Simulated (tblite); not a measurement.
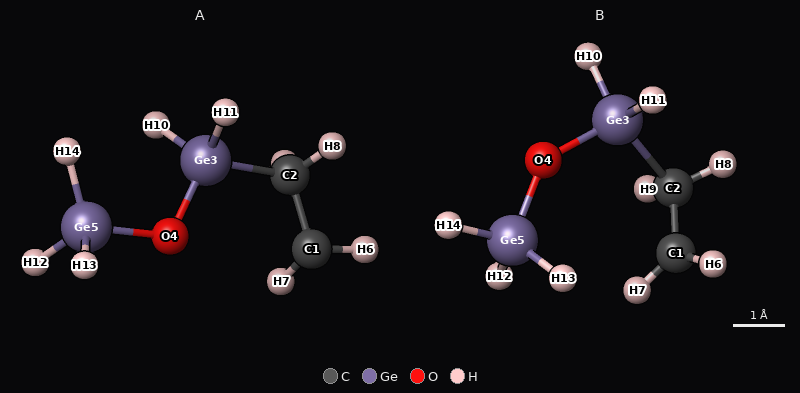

Two geometries of C₂H₉Ge₂O (multiplicity 2), drawn at one scale. One is the start of a relaxation, the other its converged end. Style: ball-and-stick. Shown from a free direction.

Level of theory: GFN2-xTB geometry optimisation, gas phase in tblite 0.8.0. 

> Which geometry has the lower energy?

Structure B is the relaxed one. The atom that moves furthest after the best rigid fit is H6 (1.87 Å). By element the largest moves are H 1.87 Å, O 1.60 Å, Ge 0.84 Å, C 0.79 Å. Among the contacts that change: C2–Ge3 1.961 → 2.082 Å, C1–C2 1.525 → 1.438 Å, Ge5–H14 1.565 → 1.497 Å, C1–H6 1.133 → 1.074 Å. Among the angles between lasting bonds that change: Ge3–O4–Ge5 114.0° → 140.6°, C2–C1–H6 104.4° → 120.8°, C2–Ge3–H10 106.5° → 119.9°. Among other motions, groups turn about O4–Ge5 by about 175°, Ge3–O4 by about 160°, C2–Ge3 by about 40°. The energy falls by 113.2 kJ/mol in 135 geometry steps. The run took 0.83 s on 1 thread of Arm Neoverse V1, with other jobs on the host.
